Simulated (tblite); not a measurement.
# Polarizability calculation of AlNH$_{2}$ClF

The run: polarizability calculation of AlNH$_{2}$ClF, SMILES [NH2][Al]([F])[Cl]. Method and program: GFN1-xTB, R-SCC (tblite 0.8.0).

The geometry comes from this level: PBE0-D4/def2-TZVP.

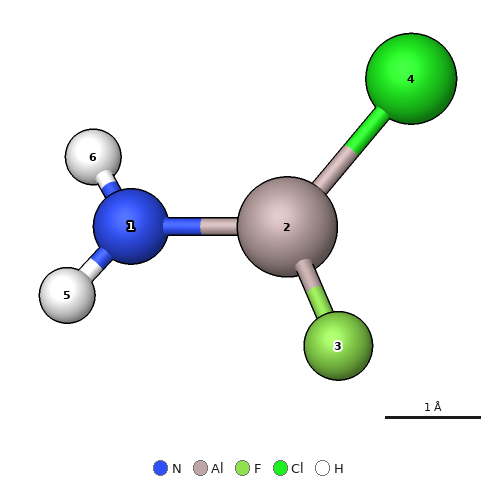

The structure as given in the input (ball-and-stick view, seen at a tilt; atoms are numbered from 1 in the order of the input). Sticks mark near contacts. Bond lengths as drawn: Al–Cl 2.08 Å, Al–F 1.64 Å, Al–N 1.75 Å and H–N 1.01 Å.

Summary:

| quantity | value |
| --- | --- |
| outcome | converged |
| total energy | −15.120695 hartree |
| basis functions | 30 |
| largest force | 0.598 eV/Å |
| HOMO | −11.46 eV |
| LUMO | −7.42 eV |
| dipole moment | 3.56 D |
| hardware | 1 thread of Intel Xeon @ 2.70GHz, 189 GiB of memory available, shared host |
| peak memory | 0.067 GiB |

The input (calc.py):
```python
"""GFN1-xTB finite-field polarizability"""
import json
import numpy as np
from tblite.interface import Calculator
from tblite.library import ffi
from tblite.interface import symbols_to_numbers

symbols = list(map(str, np.loadtxt("start.xyz", skiprows=2, usecols=0, dtype=str, ndmin=1)))
numbers = np.array(symbols_to_numbers(symbols))
positions = np.loadtxt("start.xyz", skiprows=2, usecols=(1, 2, 3), ndmin=2) / 0.52917721

def dipole(field):
    xtb = Calculator("GFN1-xTB", numbers, positions, charge=0, uhf=0)
    xtb.set("verbosity", 0)
    xtb.set("accuracy", 0.01)
    xtb.add("electric-field", ffi.new("double[3]", list(field)))
    return xtb.singlepoint()

F = 0.001  # field step, atomic units
res = dipole([0.0, 0.0, 0.0])
alpha = np.array([(dipole(F * v).get('dipole') - dipole(-F * v).get('dipole')) / (2 * F) for v in np.eye(3)])
print(f"E = {res.get('energy'):.8f} Eh")
print("polarizability tensor (bohr^3)")
for row in alpha:
    print("".join(f"{v:12.4f}" for v in row))
w = np.linalg.eigvalsh((alpha + alpha.T) / 2)
print("principal values", np.round(w, 3), " isotropic %.3f" % w.mean())
out = {k: np.asarray(res.get(k)).tolist() for k in ("energy", "gradient", "charges", "dipole", "orbital-energies", "orbital-occupations")}
out.update(symbols=symbols, positions=(positions * 0.529177210903).tolist(), alpha=alpha.tolist())
json.dump(out, open("results.json", "w"))
```

File start.xyz:
```
6
start geometry
N     -0.112300     0.982600    -0.025800
Al     0.152500    -0.739100     0.092300
F      1.041800    -1.345500     1.331100
Cl    -0.641100    -2.049400    -1.313600
H      0.246300     1.661500     0.624800
H     -0.645100     1.426000    -0.754900
```

Launch command:
```bash
python calc.py
```

Output:
```
E = -15.12069507 Eh
polarizability tensor (bohr^3)
     36.8279      3.1795      6.7563
      3.1795     52.4506      7.9942
      6.7561      7.9943     44.1367
principal values [32.678 41.625 59.112]  isotropic 44.472
```

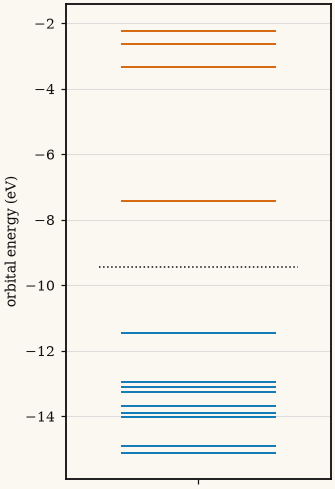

Orbital energies near the frontier; the dotted line parts filled from empty levels, and levels within 0.02 eV of each other stand side by side. Highest filled −11.46 eV, lowest empty −7.42 eV, 4.04 eV apart.

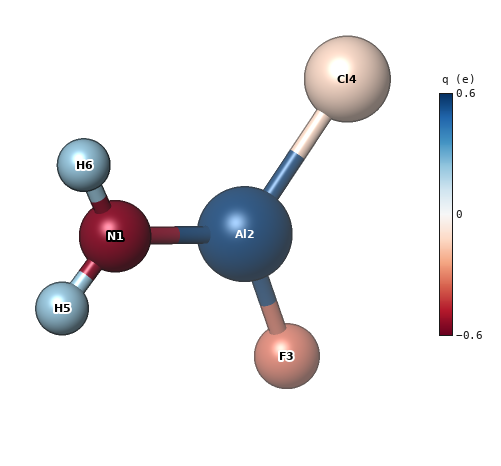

Mulliken charges, as the colour of each atom (ball-and-stick view, seen at a tilt; atoms are numbered from 1 in the order of the input). By element: N −0.55, Al +0.57, F −0.34, Cl −0.13 and H +0.22 to +0.23 e.

Run time: the tblite run behind this (6 atoms in its input) took 0.35 s (wall time) on one thread of Intel Xeon at 2.7 GHz. The machine was shared with other jobs.
